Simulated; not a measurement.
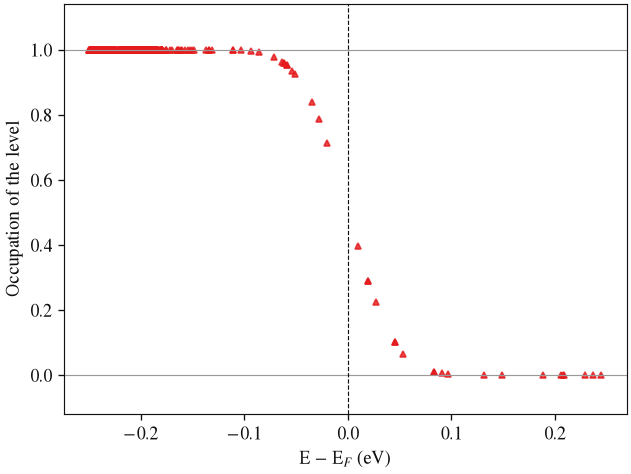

Occupations of the one-electron levels of the k mesh against their energy, from a run on NaYb, space group P4/mmm (No. 123), 4 atoms in the cell, with the program.

Name the smearing function and its width.

Answer. Gaussian smearing with a width of 0.05 eV. The occupations stay between 0 and 1 and die off fast, as an error function; the slope at the Fermi level is 1/(√π × width).

Run time: the run behind this (4 atoms in its input) took 4.4 min of wall time on one thread of Arm Neoverse V2. The host was shared, so the time is rough. The program was a development build.
